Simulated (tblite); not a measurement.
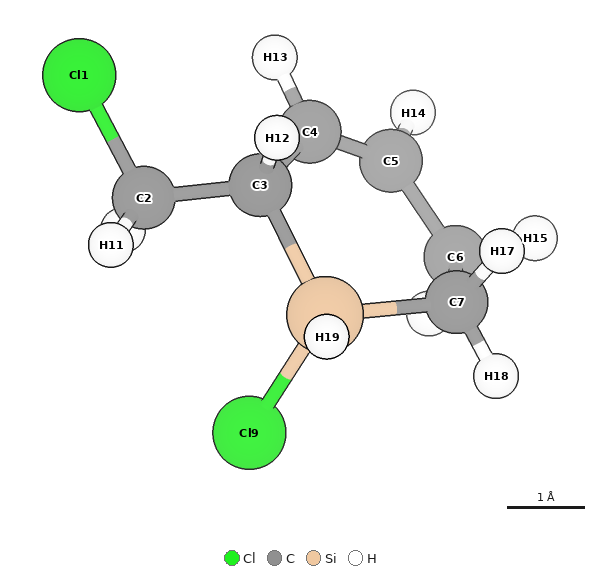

*The input geometry (ball-and-stick view, seen at a tilt; atoms are numbered from 1 in the order of the input).*

Bond lengths as drawn: Cl–Si 2.06 Å, C–C 1.35 to 1.54 Å, C–Cl 1.81 Å, C–H 1.08 to 1.10 Å, C–Si 1.87 to 1.93 Å and H–Si 1.48 Å.

## Geometry relaxation of C6H10Cl2Si

System: C6H10Cl2Si.
Method: GFN2-xTB geometry optimisation, gas phase (tblite 0.8.0).

It belongs to a series of runs on one base structure; here: H on C replaced by CH2Cl.

## Input
```
{"job": {"kind": "relax", "xc": "GFN2-xTB", "basis": "xTB"}, "charge": 0, "multiplicity": 1}
Cl     3.683400    -0.289900     0.937800
C      2.410900     0.168600    -0.258600
C      1.052700     0.358500     0.426500
C      0.451500    -0.943800     0.924100
C     -0.777500    -1.454200     0.716500
C     -1.902300    -0.829300    -0.086200
C     -1.851000     0.701400    -0.207400
Si    -0.162700     1.341300    -0.703500
Cl     0.163500     0.874400    -2.679600
H      2.384200    -0.626600    -1.003500
H      2.767600     1.081900    -0.727600
H      1.172100     1.004000     1.304000
H      1.113600    -1.547800     1.567500
H     -1.005200    -2.428600     1.135700
H     -2.851600    -1.092600     0.393100
H     -1.910100    -1.288100    -1.067500
H     -2.107100     1.142100     0.770900
H     -2.617900     1.028900    -0.912500
H     -0.023800     2.809100    -0.537100
```

The first line tells a small driver script what to run in tblite; the rest is the geometry in Å.

Hardware: 1 CPU thread, shared host.

Command:
```bash
OMP_NUM_THREADS=1 python <driver script> task.json out
```

## The program's output
```
step      E/eV     max force
  0    -783.44254    1.303
  1    -783.48431    0.756
  2    -783.50264    0.392
  3    -783.51586    0.258
  4    -783.52777    0.253
  5    -783.53344    0.204
  6    -783.53843    0.171
  7    -783.54127    0.105
  8    -783.54367    0.113
  9    -783.54506    0.077
 10    -783.54617    0.088
 11    -783.54734    0.084
 12    -783.54872    0.126
 13    -783.54995    0.113
 14    -783.55076    0.055
 15    -783.55131    0.054
 16    -783.55186    0.071
 17    -783.55248    0.090
 18    -783.55301    0.072
 19    -783.55334    0.030
 20    -783.55356    0.045
 21    -783.55381    0.057
 22    -783.55418    0.058
 23    -783.55468    0.053
 24    -783.55523    0.050
 25    -783.55571    0.054
 26    -783.55613    0.061
 27    -783.55657    0.058
 28    -783.55706    0.049
 29    -783.55748    0.058
 30    -783.55777    0.050
 31    -783.55797    0.031
 32    -783.55815    0.032
 33    -783.55831    0.031
 34    -783.55843    0.038
 35    -783.55853    0.035
 36    -783.55865    0.028
 37    -783.55877    0.028
 38    -783.55888    0.019
 39    -783.55896    0.019
 40    -783.55902    0.020
 41    -783.55909    0.024
 42    -783.55917    0.021
 43    -783.55924    0.021
 44    -783.55928    0.019
 45    -783.55932    0.013
 46    -783.55934    0.012
 47    -783.55937    0.011
 48    -783.55939    0.013
 49    -783.55942    0.013
 50    -783.55945    0.015
 51    -783.55947    0.013
 52    -783.55948    0.006
```

## Trajectory as extended XYZ (Å, eV, eV/Å), 12 of the 53 frames kept, from step=0 to step=52
```
19
Properties=species:S:1:pos:R:3:forces:R:3 step=0 energy=-783.44254
Cl    3.6834   -0.2899    0.9378   -0.1820   0.0140  -0.1650
C     2.4109    0.1686   -0.2586   -0.1430  -0.2060   0.4950
C     1.0527    0.3585    0.4265   -0.4150  -0.0220  -0.2360
C     0.4515   -0.9438    0.9241   -0.5710  -0.6940   0.0740
C    -0.7775   -1.4542    0.7165    0.8830   0.9440  -0.1680
C    -1.9023   -0.8293   -0.0862    0.1850   0.0120   0.6120
C    -1.8510    0.7014   -0.2074   -0.4080  -0.0390   0.4370
Si   -0.1627    1.3413   -0.7035    0.5630   0.0310  -0.5520
Cl    0.1635    0.8744   -2.6796   -0.0170   0.1240   0.4010
H     2.3842   -0.6266   -1.0035   -0.0690  -0.0090   0.0820
H     2.7676    1.0819   -0.7276   -0.0590   0.0970   0.0500
H     1.1721    1.0040    1.3040    0.3000  -0.1190   0.0710
H     1.1136   -1.5478    1.5675   -0.1670   0.4260  -0.4570
H    -1.0052   -2.4286    1.1357    0.0000   0.1830  -0.0180
H    -2.8516   -1.0926    0.3931    0.0600  -0.0920  -0.0210
H    -1.9101   -1.2881   -1.0675    0.0490  -0.0570  -0.3380
H    -2.1071    1.1421    0.7709   -0.0110  -0.1950  -0.3080
H    -2.6179    1.0289   -0.9125   -0.0110  -0.0450   0.0930
H    -0.0238    2.8091   -0.5371    0.0120  -0.3540  -0.0520
19
Properties=species:S:1:pos:R:3:forces:R:3 step=5 energy=-783.53344
Cl    3.6655   -0.2943    0.9323   -0.0310  -0.0650   0.0990
C     2.3923    0.1600   -0.2367    0.0130  -0.0230  -0.0560
C     1.0313    0.3584    0.4209    0.1050   0.0940  -0.0260
C     0.4500   -0.9386    0.9109    0.0140  -0.0260   0.0240
C    -0.7654   -1.4220    0.7075    0.0060   0.0670  -0.0390
C    -1.8949   -0.8244   -0.0751   -0.0270   0.0500   0.0090
C    -1.8531    0.7004   -0.1990   -0.1550   0.0220   0.0630
Si   -0.1501    1.3267   -0.7292   -0.0840  -0.0150   0.1280
Cl    0.1691    0.8825   -2.6610    0.0750  -0.0480  -0.1840
H     2.3722   -0.6274   -0.9870   -0.0830  -0.0860  -0.0160
H     2.7481    1.0764   -0.7065   -0.0490   0.0700   0.0310
H     1.2001    0.9817    1.3049    0.0200   0.0380   0.0900
H     1.1217   -1.5205    1.5320    0.0850   0.0310  -0.0970
H    -1.0001   -2.3891    1.1282   -0.0100  -0.0680   0.0740
H    -2.8395   -1.1111    0.3980    0.0420  -0.0390   0.0030
H    -1.8992   -1.2777   -1.0702    0.0430   0.0110  -0.0790
H    -2.1165    1.1341    0.7670    0.0270  -0.0050  -0.0030
H    -2.6239    1.0206   -0.8999   -0.0400   0.0000  -0.0020
H    -0.0174    2.7733   -0.5443    0.0510  -0.0080  -0.0200
19
Properties=species:S:1:pos:R:3:forces:R:3 step=9 energy=-783.54506
Cl    3.6522   -0.3071    0.9451   -0.0480  -0.0370  -0.0010
C     2.3908    0.1561   -0.2385   -0.0230   0.0220   0.0220
C     1.0357    0.3680    0.4232   -0.0380   0.0040   0.0140
C     0.4538   -0.9315    0.9058    0.0090   0.0070   0.0050
C    -0.7624   -1.4136    0.7054    0.0220  -0.0340   0.0260
C    -1.8959   -0.8212   -0.0769    0.0140  -0.0240   0.0010
C    -1.8685    0.7027   -0.1944    0.0310   0.0090  -0.0260
Si   -0.1597    1.3191   -0.7278    0.0120   0.0190  -0.0660
Cl    0.1814    0.8785   -2.6748    0.0060  -0.0120   0.0750
H     2.3554   -0.6389   -0.9838   -0.0110   0.0450   0.0150
H     2.7371    1.0826   -0.6967    0.0550  -0.0460  -0.0290
H     1.2114    0.9813    1.3161   -0.0170   0.0330  -0.0280
H     1.1411   -1.5117    1.5077    0.0400  -0.0440  -0.0140
H    -0.9979   -2.3803    1.1343    0.0250   0.0000   0.0070
H    -2.8319   -1.1246    0.3996   -0.0230  -0.0290  -0.0340
H    -1.8891   -1.2686   -1.0777    0.0100   0.0290   0.0140
H    -2.1193    1.1348    0.7736   -0.0260   0.0120   0.0160
H    -2.6375    1.0204   -0.8973   -0.0580   0.0180   0.0270
H    -0.0067    2.7633   -0.5504    0.0200   0.0290  -0.0250
19
Properties=species:S:1:pos:R:3:forces:R:3 step=14 energy=-783.55076
Cl    3.6288   -0.3286    0.9542   -0.0070  -0.0170   0.0070
C     2.3830    0.1596   -0.2344    0.0170  -0.0170  -0.0100
C     1.0288    0.3773    0.4250    0.0030  -0.0070  -0.0110
C     0.4601   -0.9293    0.9070   -0.0080   0.0060  -0.0180
C    -0.7560   -1.4144    0.7096   -0.0160   0.0250  -0.0020
C    -1.8922   -0.8212   -0.0748    0.0150   0.0070   0.0050
C    -1.8753    0.7064   -0.1931   -0.0120  -0.0150   0.0420
Si   -0.1657    1.3241   -0.7331   -0.0170   0.0090   0.0480
Cl    0.1925    0.8679   -2.6677   -0.0020  -0.0270  -0.0070
H     2.3404   -0.6330   -0.9794   -0.0190  -0.0230  -0.0250
H     2.7511    1.0734   -0.6999    0.0170   0.0160   0.0250
H     1.2075    0.9951    1.3140   -0.0440   0.0160  -0.0080
H     1.1623   -1.5186    1.4869   -0.0430   0.0320  -0.0140
H    -0.9877   -2.3811    1.1413    0.0130   0.0060  -0.0330
H    -2.8318   -1.1398    0.3872    0.0220   0.0230  -0.0090
H    -1.8772   -1.2568   -1.0799    0.0390  -0.0170   0.0000
H    -2.1252    1.1370    0.7768    0.0180   0.0000   0.0180
H    -2.6593    1.0233   -0.8831    0.0340  -0.0290   0.0160
H     0.0060    2.7682   -0.5642   -0.0100   0.0100  -0.0240
19
Properties=species:S:1:pos:R:3:forces:R:3 step=19 energy=-783.55334
Cl    3.6155   -0.3457    0.9596    0.0020  -0.0250  -0.0050
C     2.3816    0.1577   -0.2349   -0.0120   0.0060   0.0080
C     1.0265    0.3827    0.4218    0.0020   0.0200  -0.0050
C     0.4600   -0.9239    0.9021    0.0000   0.0070   0.0110
C    -0.7553   -1.4105    0.7113    0.0110  -0.0120  -0.0140
C    -1.8876   -0.8202   -0.0742   -0.0120   0.0100  -0.0050
C    -1.8764    0.7067   -0.1831    0.0140   0.0190  -0.0080
Si   -0.1707    1.3290   -0.7300    0.0090   0.0040  -0.0280
Cl    0.1948    0.8548   -2.6606   -0.0200  -0.0190  -0.0090
H     2.3290   -0.6332   -0.9832    0.0100   0.0200   0.0080
H     2.7629    1.0704   -0.6931   -0.0080  -0.0080   0.0160
H     1.1937    1.0051    1.3096    0.0220  -0.0080   0.0050
H     1.1621   -1.5150    1.4765    0.0140   0.0070   0.0260
H    -0.9794   -2.3812    1.1348   -0.0080  -0.0200   0.0000
H    -2.8289   -1.1417    0.3790   -0.0150  -0.0080   0.0020
H    -1.8592   -1.2547   -1.0799    0.0060   0.0140  -0.0050
H    -2.1242    1.1372    0.7876    0.0070  -0.0260   0.0130
H    -2.6618    1.0175   -0.8723    0.0010   0.0160   0.0030
H     0.0075    2.7743   -0.5787   -0.0230   0.0020  -0.0110
19
Properties=species:S:1:pos:R:3:forces:R:3 step=24 energy=-783.55523
Cl    3.6061   -0.3722    0.9607   -0.0070  -0.0030  -0.0010
C     2.3788    0.1577   -0.2305    0.0190  -0.0020  -0.0030
C     1.0239    0.3906    0.4212    0.0000  -0.0350   0.0330
C     0.4589   -0.9176    0.9042   -0.0030  -0.0070   0.0080
C    -0.7523   -1.4125    0.7073   -0.0140   0.0130   0.0260
C    -1.8854   -0.8179   -0.0761    0.0300  -0.0280  -0.0160
C    -1.8728    0.7102   -0.1763   -0.0100  -0.0410   0.0030
Si   -0.1715    1.3334   -0.7373   -0.0050  -0.0310   0.0250
Cl    0.1844    0.8328   -2.6634   -0.0180  -0.0040   0.0050
H     2.3246   -0.6254   -0.9854   -0.0090  -0.0040  -0.0180
H     2.7694    1.0697   -0.6793    0.0150   0.0290   0.0050
H     1.1943    1.0110    1.3093    0.0040   0.0170   0.0040
H     1.1649   -1.5033    1.4811   -0.0160   0.0120   0.0010
H    -0.9757   -2.3872    1.1257    0.0120   0.0310  -0.0100
H    -2.8297   -1.1442    0.3713    0.0400   0.0070  -0.0290
H    -1.8445   -1.2457   -1.0836   -0.0430   0.0030  -0.0250
H    -2.1169    1.1255    0.8019    0.0180   0.0250  -0.0160
H    -2.6614    1.0232   -0.8610   -0.0090   0.0240   0.0260
H    -0.0050    2.7812   -0.5972   -0.0050  -0.0070  -0.0180
19
Properties=species:S:1:pos:R:3:forces:R:3 step=28 energy=-783.55706
Cl    3.5960   -0.3989    0.9612    0.0090   0.0050  -0.0020
C     2.3786    0.1581   -0.2272   -0.0060   0.0050  -0.0060
C     1.0234    0.3942    0.4257    0.0220   0.0360  -0.0240
C     0.4576   -0.9122    0.9091    0.0100   0.0160   0.0060
C    -0.7507   -1.4110    0.7066    0.0230   0.0000  -0.0410
C    -1.8790   -0.8194   -0.0830   -0.0290   0.0210  -0.0190
C    -1.8704    0.7078   -0.1700    0.0080   0.0420  -0.0040
Si   -0.1728    1.3309   -0.7388    0.0100  -0.0010  -0.0090
Cl    0.1692    0.8106   -2.6643   -0.0090   0.0040   0.0320
H     2.3186   -0.6166   -0.9913   -0.0040   0.0210  -0.0080
H     2.7783    1.0738   -0.6632   -0.0010  -0.0120   0.0160
H     1.1965    1.0198    1.3101   -0.0070  -0.0020   0.0010
H     1.1650   -1.4914    1.4885   -0.0100  -0.0320   0.0300
H    -0.9701   -2.3884    1.1168   -0.0050  -0.0050   0.0270
H    -2.8232   -1.1474    0.3578   -0.0260  -0.0330   0.0090
H    -1.8403   -1.2370   -1.0946    0.0020  -0.0170  -0.0190
H    -2.1046    1.1191    0.8119    0.0160   0.0050   0.0130
H    -2.6636    1.0341   -0.8430   -0.0140  -0.0120   0.0050
H    -0.0184    2.7833   -0.6199    0.0120  -0.0400  -0.0090
19
Properties=species:S:1:pos:R:3:forces:R:3 step=33 energy=-783.55831
Cl    3.5908   -0.4173    0.9602    0.0060   0.0010  -0.0070
C     2.3790    0.1596   -0.2247    0.0070   0.0070   0.0010
C     1.0253    0.3997    0.4274   -0.0070  -0.0150   0.0100
C     0.4578   -0.9067    0.9128   -0.0070  -0.0040  -0.0120
C    -0.7467   -1.4103    0.6974   -0.0140   0.0020   0.0230
C    -1.8783   -0.8186   -0.0906    0.0090  -0.0190   0.0030
C    -1.8694    0.7103   -0.1651   -0.0070  -0.0230   0.0020
Si   -0.1732    1.3278   -0.7405   -0.0040  -0.0100  -0.0150
Cl    0.1567    0.7932   -2.6615    0.0060  -0.0090  -0.0070
H     2.3135   -0.6050   -0.9982    0.0040   0.0070  -0.0040
H     2.7865    1.0764   -0.6490    0.0070   0.0150  -0.0030
H     1.1970    1.0268    1.3107    0.0000   0.0000   0.0010
H     1.1594   -1.4873    1.4999   -0.0190   0.0070  -0.0010
H    -0.9663   -2.3857    1.1146   -0.0030   0.0140  -0.0050
H    -2.8217   -1.1559    0.3483    0.0100   0.0010  -0.0040
H    -1.8370   -1.2323   -1.1046   -0.0030   0.0140   0.0010
H    -2.0914    1.1149    0.8224   -0.0030  -0.0070   0.0090
H    -2.6685    1.0406   -0.8286   -0.0090   0.0050   0.0040
H    -0.0233    2.7789   -0.6382    0.0270   0.0140   0.0050
19
Properties=species:S:1:pos:R:3:forces:R:3 step=38 energy=-783.55888
Cl    3.5920   -0.4235    0.9565   -0.0040   0.0040  -0.0050
C     2.3804    0.1636   -0.2240   -0.0030   0.0000  -0.0040
C     1.0253    0.4005    0.4277    0.0000   0.0030  -0.0120
C     0.4561   -0.9051    0.9119   -0.0040   0.0000   0.0150
C    -0.7485   -1.4085    0.6973    0.0020  -0.0050  -0.0100
C    -1.8785   -0.8205   -0.0935   -0.0060   0.0160  -0.0020
C    -1.8709    0.7084   -0.1625    0.0060   0.0170   0.0020
Si   -0.1745    1.3251   -0.7439    0.0040   0.0080   0.0140
Cl    0.1543    0.7824   -2.6631    0.0010  -0.0060   0.0000
H     2.3138   -0.5958   -1.0025    0.0080   0.0020  -0.0050
H     2.7911    1.0820   -0.6430   -0.0120   0.0070   0.0080
H     1.1963    1.0284    1.3109   -0.0100  -0.0060  -0.0050
H     1.1509   -1.4853    1.5064    0.0170   0.0060  -0.0020
H    -0.9675   -2.3826    1.1156   -0.0090  -0.0120   0.0120
H    -2.8206   -1.1618    0.3437   -0.0110   0.0050  -0.0070
H    -1.8361   -1.2272   -1.1098    0.0060  -0.0110  -0.0010
H    -2.0861    1.1090    0.8286   -0.0020  -0.0070  -0.0040
H    -2.6738    1.0432   -0.8198    0.0040  -0.0030   0.0100
H    -0.0134    2.7769   -0.6440    0.0090  -0.0170  -0.0020
19
Properties=species:S:1:pos:R:3:forces:R:3 step=43 energy=-783.55924
Cl    3.5910   -0.4272    0.9529    0.0010   0.0020   0.0050
C     2.3802    0.1661   -0.2248   -0.0070   0.0000   0.0030
C     1.0241    0.3996    0.4262   -0.0050  -0.0050   0.0060
C     0.4538   -0.9045    0.9142    0.0100  -0.0100  -0.0160
C    -0.7499   -1.4096    0.6968    0.0010   0.0010   0.0140
C    -1.8784   -0.8199   -0.0961    0.0060  -0.0110   0.0010
C    -1.8700    0.7094   -0.1599   -0.0030  -0.0100   0.0000
Si   -0.1742    1.3237   -0.7449   -0.0050  -0.0080  -0.0110
Cl    0.1526    0.7727   -2.6628   -0.0040  -0.0010   0.0060
H     2.3169   -0.5887   -1.0080   -0.0010   0.0080  -0.0050
H     2.7898    1.0886   -0.6361   -0.0110  -0.0020   0.0020
H     1.1926    1.0281    1.3092    0.0020   0.0010   0.0010
H     1.1509   -1.4809    1.5097    0.0000  -0.0080   0.0020
H    -0.9712   -2.3824    1.1184   -0.0010   0.0070   0.0000
H    -2.8225   -1.1620    0.3371    0.0010   0.0070  -0.0040
H    -1.8327   -1.2261   -1.1127    0.0040   0.0030   0.0000
H    -2.0832    1.1036    0.8338    0.0070   0.0090   0.0060
H    -2.6763    1.0455   -0.8115    0.0020   0.0080  -0.0080
H    -0.0035    2.7733   -0.6490    0.0010   0.0090  -0.0020
19
Properties=species:S:1:pos:R:3:forces:R:3 step=47 energy=-783.55937
Cl    3.5909   -0.4269    0.9523   -0.0040   0.0030   0.0000
C     2.3792    0.1670   -0.2247    0.0030   0.0030  -0.0010
C     1.0230    0.3983    0.4262    0.0010  -0.0010  -0.0030
C     0.4546   -0.9065    0.9131   -0.0040  -0.0010   0.0070
C    -0.7503   -1.4098    0.6983   -0.0030   0.0000  -0.0020
C    -1.8778   -0.8205   -0.0965   -0.0020   0.0090   0.0020
C    -1.8701    0.7090   -0.1591    0.0050   0.0080  -0.0010
Si   -0.1747    1.3226   -0.7458    0.0050   0.0040   0.0050
Cl    0.1516    0.7697   -2.6623   -0.0030  -0.0030  -0.0060
H     2.3181   -0.5851   -1.0107   -0.0040   0.0010   0.0020
H     2.7869    1.0910   -0.6338   -0.0010   0.0070   0.0000
H     1.1914    1.0275    1.3089   -0.0020  -0.0070   0.0010
H     1.1512   -1.4816    1.5108   -0.0030  -0.0090  -0.0060
H    -0.9731   -2.3818    1.1204    0.0000  -0.0040   0.0050
H    -2.8232   -1.1610    0.3343    0.0020  -0.0060   0.0020
H    -1.8308   -1.2258   -1.1134    0.0070   0.0020   0.0020
H    -2.0810    1.1034    0.8354    0.0030   0.0000  -0.0060
H    -2.6763    1.0472   -0.8103    0.0040  -0.0020   0.0020
H     0.0005    2.7724   -0.6506   -0.0040  -0.0040  -0.0030
19
Properties=species:S:1:pos:R:3:forces:R:3 step=52 energy=-783.55948
Cl    3.5895   -0.4261    0.9517    0.0050   0.0010  -0.0020
C     2.3787    0.1690   -0.2248   -0.0020   0.0010   0.0010
C     1.0222    0.3963    0.4260   -0.0010   0.0020   0.0030
C     0.4542   -0.9087    0.9134    0.0010   0.0010  -0.0030
C    -0.7516   -1.4102    0.7000    0.0010  -0.0010   0.0010
C    -1.8771   -0.8194   -0.0964    0.0010  -0.0040   0.0010
C    -1.8685    0.7101   -0.1584   -0.0010  -0.0030   0.0020
Si   -0.1735    1.3217   -0.7467   -0.0010  -0.0050  -0.0040
Cl    0.1489    0.7650   -2.6633   -0.0010   0.0000   0.0000
H     2.3180   -0.5805   -1.0132    0.0040   0.0000   0.0010
H     2.7838    1.0957   -0.6308    0.0050  -0.0020   0.0010
H     1.1894    1.0248    1.3093   -0.0020   0.0000   0.0050
H     1.1504   -1.4853    1.5099    0.0010  -0.0010  -0.0040
H    -0.9752   -2.3815    1.1236   -0.0040   0.0020  -0.0010
H    -2.8233   -1.1617    0.3316   -0.0010   0.0030  -0.0010
H    -1.8260   -1.2239   -1.1134   -0.0010   0.0020   0.0000
H    -2.0774    1.1040    0.8364   -0.0030   0.0050   0.0020
H    -2.6751    1.0489   -0.8085   -0.0010   0.0000   0.0000
H     0.0028    2.7712   -0.6541   -0.0010   0.0010  -0.0020
```

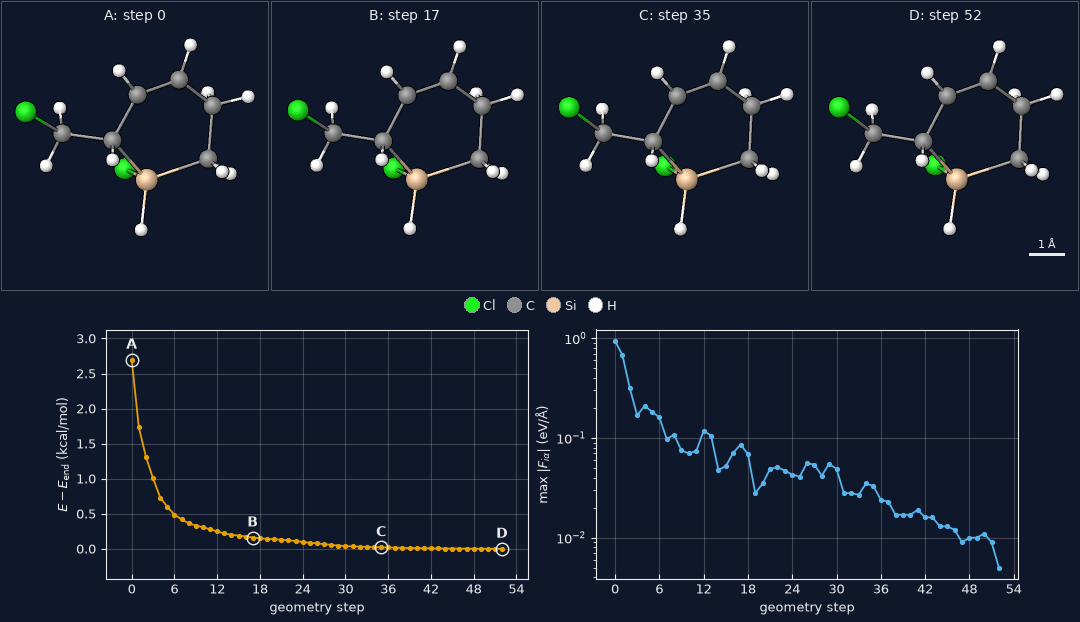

*Frames of the relaxation (ball-and-stick view, seen at a tilt) above the curves, on which the letters mark them (steps are counted from 0).*

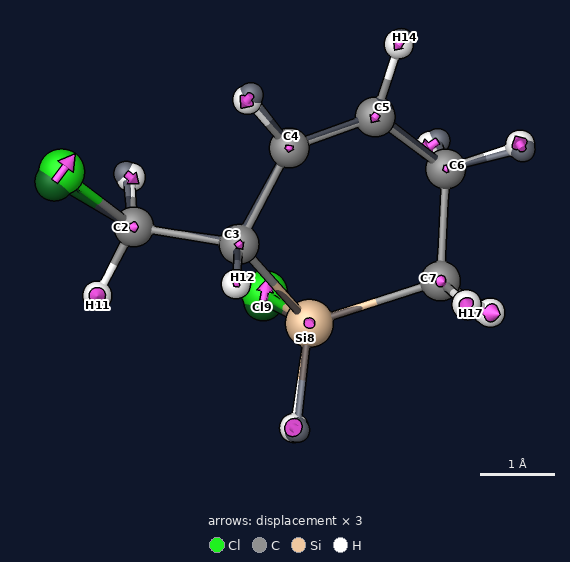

*Start (faint) and end (solid) with the displacements as pink arrows, magnified 3 times (ball-and-stick view, seen at a tilt). The two geometries are laid on each other by the best rigid fit.*

The largest move after the best rigid fit is that of Cl1, 0.17 Å. Largest moves by element: Cl 0.17 Å, H 0.13 Å, C 0.05 Å, Si 0.05 Å. Among the contacts that change: Si8–Cl9 2.057 → 2.022 Å, C4–C5 1.347 → 1.323 Å, C7–Si8 1.872 → 1.896 Å, Si8–H19 1.484 → 1.463 Å. Among the angles that change: Si8–C3–H12 103.7° → 108.2°, C6–C7–Si8 113.0° → 109.9°, C2–C3–C4 113.0° → 110.2°. Over 52 geometry steps the energy falls by 2.70 kcal/mol. Largest force component: 0.94 eV/Å at the start, 0.005 eV/Å at the end. (Atoms are counted from 1 in the order of the input.)

## Results in brief

```csv
quantity,value
outcome,converged
total energy,−783.5595 eV
wall time,1.3 s
peak memory,0.18 GiB
```

Hardware used: one thread of Intel Xeon at 2.5 GHz. The machine was shared with other jobs.
